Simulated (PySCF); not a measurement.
# Geometry relaxation, with input and output: Si₂H₃Cl₂F

- system: Si₂H₃Cl₂F, SMILES F[Si]([SiH3])(Cl)Cl
- method: PBE0-D3(BJ)/def2-SVP geometry optimisation, gas phase (PySCF 2.14.0)

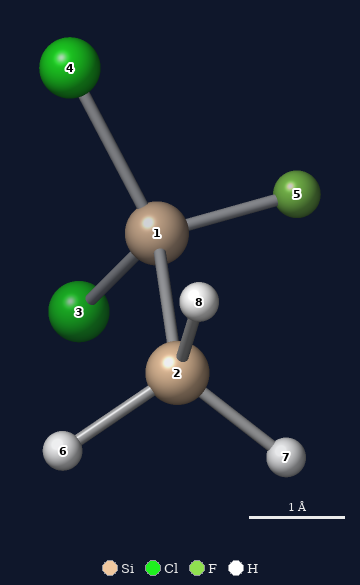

The structure as given in the input (ball-and-stick view, seen at an oblique angle; atoms are numbered from 1 in the order of the input).

Input:
```
{"job": {"xc": "PBE0", "basis": "def2-SVP", "d3": "d3bj", "grid": 2, "kind": "geom", "shake": 0.01}, "charge": 0, "multiplicity": 1}
Si     0.858372     0.201068     0.620123
Si    -0.989089    -0.268774    -0.719986
Cl     1.469067     2.132411     0.556970
Cl     0.756976    -0.364578     2.536391
F      2.093552    -0.619173     0.029056
H     -2.005243     0.785942    -0.601258
H     -0.569786    -0.360655    -2.122293
H     -1.567773    -1.534793    -0.326903
```

The first line tells a small driver script what to run in PySCF; the rest is the geometry in Å.

Run as:
```bash
OMP_NUM_THREADS=1 python <driver script> task.json out
```

Output:
```
step   0  E = -1600.00030450  max force = 0.020744
step   1  E = -1600.00446872  max force = 0.004748
step   2  E = -1600.00490685  max force = 0.002874
step   3  E = -1600.00501401  max force = 0.000621
step   4  E = -1600.00507071  max force = 0.000950
step   5  E = -1600.00518961  max force = 0.003547
step   6  E = -1600.00528453  max force = 0.004052
step   7  E = -1600.00536129  max force = 0.002251
step   8  E = -1600.00540466  max force = 0.000577
step   9  E = -1600.00541738  max force = 0.001035
step  10  E = -1600.00542855  max force = 0.001130
step  11  E = -1600.00543351  max force = 0.000546
step  12  E = -1600.00543644  max force = 0.000270
optimisation converged
```

Trajectory as extended XYZ (Å, eV, eV/Å), 13 frames, from step=0 to step=12:
```
8
Properties=species:S:1:pos:R:3:forces:R:3 step=0 energy=-43538.22592
Si    0.8584    0.2011    0.6201   -0.1342   0.1925  -0.6279
Si   -0.9891   -0.2688   -0.7200    0.2083   0.5109   0.1320
Cl    1.4691    2.1324    0.5570   -0.0606   0.6374  -0.0666
Cl    0.7570   -0.3646    2.5364   -0.3489  -0.2875   1.0667
F     2.0936   -0.6192    0.0291    0.6473  -0.6039  -0.4940
H    -2.0052    0.7859   -0.6013   -0.2724   0.3528   0.1146
H    -0.5698   -0.3607   -2.1223    0.2781   0.0249  -0.4462
H    -1.5678   -1.5348   -0.3269   -0.3178  -0.8272   0.3214
8
Properties=species:S:1:pos:R:3:forces:R:3 step=1 energy=-43538.33923
Si    1.0278    0.1757    0.5027   -0.2442   0.0092   0.2151
Si   -0.9381   -0.2193   -0.6994    0.1465   0.0108  -0.0703
Cl    1.5425    2.1649    0.4145    0.0629  -0.1504  -0.0207
Cl    0.7746   -0.3527    2.4838    0.1110   0.0564  -0.2431
F     2.2488   -0.7013   -0.0993   -0.0679   0.1217   0.0984
H    -1.9303    0.8703   -0.4618    0.0728   0.0054   0.0479
H    -0.5440   -0.2545   -2.1396   -0.0814  -0.0014  -0.0159
H    -1.5103   -1.5284   -0.2784    0.0003  -0.0518  -0.0114
8
Properties=species:S:1:pos:R:3:forces:R:3 step=2 energy=-43538.35115
Si    1.0122    0.1801    0.5088   -0.0783   0.0081   0.1478
Si   -0.9349   -0.2245   -0.7081    0.0513  -0.0219  -0.0475
Cl    1.5576    2.1562    0.4104    0.0092  -0.0408  -0.0181
Cl    0.7823   -0.3458    2.4853    0.0220   0.0369  -0.1183
F     2.2398   -0.6911   -0.0800    0.0116   0.0029   0.0117
H    -1.9146    0.8680   -0.4461    0.0093   0.0152   0.0345
H    -0.5661   -0.2495   -2.1549   -0.0358   0.0097   0.0028
H    -1.5054   -1.5387   -0.2930    0.0107  -0.0101  -0.0129
8
Properties=species:S:1:pos:R:3:forces:R:3 step=3 energy=-43538.35407
Si    1.0066    0.1797    0.5126    0.0075  -0.0068   0.0319
Si   -0.9310   -0.2277   -0.7139   -0.0035  -0.0060  -0.0084
Cl    1.5638    2.1497    0.4007   -0.0036   0.0168  -0.0136
Cl    0.7768   -0.3349    2.4856   -0.0162   0.0135  -0.0127
F     2.2387   -0.6924   -0.0646    0.0236  -0.0286  -0.0036
H    -1.9044    0.8642   -0.4242   -0.0076  -0.0040   0.0175
H    -0.5836   -0.2362   -2.1651   -0.0067   0.0168  -0.0004
H    -1.4961   -1.5476   -0.3085    0.0066  -0.0018  -0.0107
8
Properties=species:S:1:pos:R:3:forces:R:3 step=4 energy=-43538.35561
Si    1.0064    0.1774    0.5142    0.0408  -0.0136  -0.0488
Si   -0.9277   -0.2294   -0.7173   -0.0198   0.0018   0.0142
Cl    1.5679    2.1450    0.3882   -0.0029   0.0297  -0.0100
Cl    0.7653   -0.3216    2.4865   -0.0266  -0.0006   0.0429
F     2.2413   -0.7001   -0.0503    0.0097  -0.0231   0.0055
H    -1.9006    0.8565   -0.4017   -0.0132  -0.0125   0.0078
H    -0.5956   -0.2166   -2.1716    0.0069   0.0190  -0.0017
H    -1.4860   -1.5564   -0.3255    0.0051  -0.0007  -0.0100
8
Properties=species:S:1:pos:R:3:forces:R:3 step=5 energy=-43538.35885
Si    1.0084    0.1705    0.5166    0.0845  -0.0143  -0.1824
Si   -0.9198   -0.2326   -0.7247   -0.0392   0.0078   0.0512
Cl    1.5817    2.1320    0.3497    0.0039   0.0309  -0.0014
Cl    0.7272   -0.2802    2.4902   -0.0349  -0.0218   0.1258
F     2.2490   -0.7262   -0.0074   -0.0299   0.0032   0.0290
H    -1.8992    0.8262   -0.3404   -0.0175  -0.0236  -0.0107
H    -0.6216   -0.1536   -2.1835    0.0284   0.0197  -0.0028
H    -1.4547   -1.5815   -0.3779    0.0047  -0.0019  -0.0087
8
Properties=species:S:1:pos:R:3:forces:R:3 step=6 energy=-43538.36143
Si    1.0105    0.1652    0.5179    0.0853   0.0016  -0.2083
Si   -0.9130   -0.2353   -0.7307   -0.0423   0.0030   0.0602
Cl    1.5997    2.1192    0.3090    0.0082   0.0127   0.0071
Cl    0.6846   -0.2336    2.4951   -0.0271  -0.0257   0.1388
F     2.2537   -0.7539    0.0403   -0.0510   0.0217   0.0321
H    -1.9076    0.7848   -0.2841   -0.0146  -0.0237  -0.0206
H    -0.6385   -0.0838   -2.1881    0.0349   0.0148  -0.0022
H    -1.4184   -1.6079   -0.4369    0.0066  -0.0044  -0.0069
8
Properties=species:S:1:pos:R:3:forces:R:3 step=7 energy=-43538.36352
Si    1.0107    0.1653    0.5183    0.0397   0.0233  -0.1158
Si   -0.9103   -0.2379   -0.7326   -0.0261  -0.0003   0.0355
Cl    1.6155    2.1124    0.2814    0.0047  -0.0106   0.0120
Cl    0.6554   -0.1979    2.5011   -0.0064  -0.0121   0.0788
F     2.2519   -0.7714    0.0742   -0.0368   0.0158   0.0125
H    -1.9257    0.7461   -0.2542   -0.0075  -0.0151  -0.0169
H    -0.6387   -0.0332   -2.1844    0.0230   0.0051  -0.0012
H    -1.3878   -1.6287   -0.4814    0.0095  -0.0061  -0.0049
8
Properties=species:S:1:pos:R:3:forces:R:3 step=8 energy=-43538.36470
Si    1.0082    0.1710    0.5189   -0.0157   0.0296   0.0145
Si   -0.9115   -0.2403   -0.7313    0.0009   0.0011  -0.0005
Cl    1.6236    2.1138    0.2745   -0.0019  -0.0191   0.0091
Cl    0.6479   -0.1817    2.5080    0.0105   0.0065  -0.0054
F     2.2442   -0.7747    0.0845   -0.0057  -0.0037  -0.0090
H    -1.9470    0.7226   -0.2550   -0.0016  -0.0049  -0.0050
H    -0.6255   -0.0151   -2.1779    0.0032  -0.0034  -0.0008
H    -1.3690   -1.6410   -0.4993    0.0103  -0.0062  -0.0029
8
Properties=species:S:1:pos:R:3:forces:R:3 step=9 energy=-43538.36505
Si    1.0047    0.1766    0.5212   -0.0257   0.0190   0.0532
Si   -0.9116   -0.2423   -0.7316    0.0092   0.0009  -0.0117
Cl    1.6252    2.1169    0.2759   -0.0036  -0.0091   0.0049
Cl    0.6473   -0.1738    2.5126    0.0105   0.0111  -0.0304
F     2.2377   -0.7726    0.0867    0.0063  -0.0105  -0.0142
H    -1.9588    0.7103   -0.2611   -0.0012  -0.0019  -0.0004
H    -0.6173   -0.0124   -2.1760   -0.0030  -0.0045  -0.0002
H    -1.3562   -1.6480   -0.5052    0.0074  -0.0050  -0.0014
8
Properties=species:S:1:pos:R:3:forces:R:3 step=10 energy=-43538.36535
Si    0.9988    0.1854    0.5261   -0.0196  -0.0007   0.0581
Si   -0.9098   -0.2464   -0.7336    0.0112  -0.0003  -0.0147
Cl    1.6244    2.1227    0.2784   -0.0038   0.0071  -0.0003
Cl    0.6443   -0.1598    2.5190    0.0050   0.0097  -0.0348
F     2.2288   -0.7680    0.0918    0.0117  -0.0093  -0.0116
H    -1.9738    0.6899   -0.2688   -0.0017  -0.0007   0.0024
H    -0.6081   -0.0094   -2.1754   -0.0049  -0.0032   0.0002
H    -1.3338   -1.6597   -0.5149    0.0020  -0.0025   0.0006
8
Properties=species:S:1:pos:R:3:forces:R:3 step=11 energy=-43538.36549
Si    0.9945    0.1924    0.5305   -0.0061  -0.0114   0.0281
Si   -0.9067   -0.2509   -0.7363    0.0069  -0.0013  -0.0085
Cl    1.6198    2.1292    0.2804   -0.0034   0.0128  -0.0024
Cl    0.6395   -0.1480    2.5230   -0.0005   0.0037  -0.0176
F     2.2247   -0.7622    0.0974    0.0078  -0.0004  -0.0030
H    -1.9828    0.6725   -0.2736   -0.0014  -0.0013   0.0020
H    -0.6028   -0.0087   -2.1766   -0.0022  -0.0012   0.0001
H    -1.3153   -1.6697   -0.5223   -0.0011  -0.0009   0.0013
8
Properties=species:S:1:pos:R:3:forces:R:3 step=12 energy=-43538.36557
Si    0.9909    0.1994    0.5347    0.0069  -0.0139  -0.0103
Si   -0.9026   -0.2570   -0.7393    0.0007  -0.0022   0.0002
Cl    1.6100    2.1380    0.2824   -0.0034   0.0109  -0.0026
Cl    0.6331   -0.1374    2.5258   -0.0045  -0.0032   0.0050
F     2.2246   -0.7526    0.1042    0.0011   0.0104   0.0066
H    -1.9893    0.6550   -0.2785   -0.0002  -0.0020   0.0005
H    -0.5978   -0.0108   -2.1787    0.0015   0.0002  -0.0003
H    -1.2979   -1.6800   -0.5280   -0.0022  -0.0002   0.0009
```

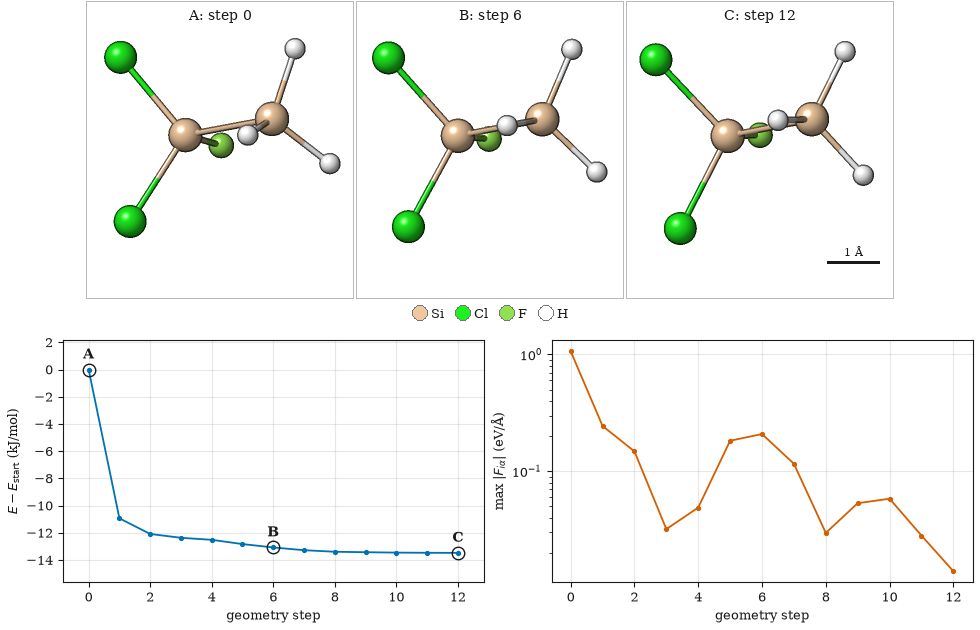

Frames of the relaxation (ball-and-stick view, seen at a tilt) above the curves, on which the letters mark them (steps are counted from 0).

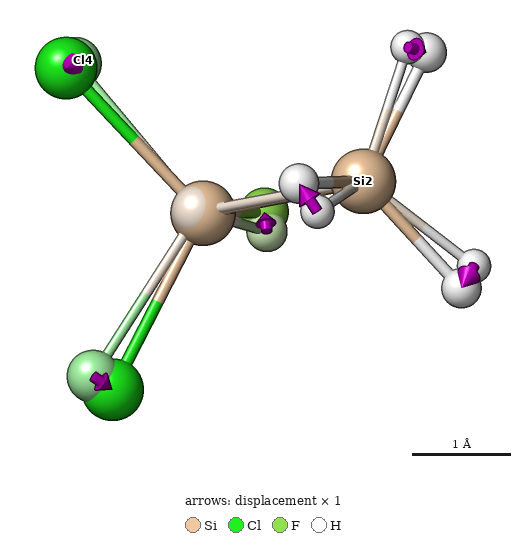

Start (faint) and end (solid) with the displacements as pink arrows, at true length (ball-and-stick view, seen at a tilt). The two geometries are laid on each other by the best rigid fit. Over 12 geometry steps the energy falls by 13.5 kJ/mol. Largest force component: 1.1 eV/Å at the start, 0.014 eV/Å at the end. The largest move after the best rigid fit is that of H6, 0.35 Å. Largest moves by element: H 0.35 Å, Cl 0.32 Å, F 0.24 Å, Si 0.07 Å. Among the contacts that change: Si1–Cl4 2.001 → 2.051 Å, Si2–H8 1.446 → 1.492 Å, Si1–Cl3 2.027 → 2.051 Å, Si2–H6 1.469 → 1.492 Å. Among the angles that change: Si2–Si1–Cl4 117.0° → 110.9°, Si2–Si1–F5 107.3° → 111.1°, Si1–Si2–H6 110.9° → 107.7°. (Atoms are counted from 1 in the order of the input.)

Results in brief:

- outcome: converged
- total energy: −1600.005436 hartree
- dipole moment: 1.80 D
- point group: Cs
- hardware: 1 CPU thread, shared host
- wall time: 57 s
- peak memory: 0.51 GiB

Hardware used: one thread of Intel Xeon Platinum 8488C. The machine was shared with other jobs.
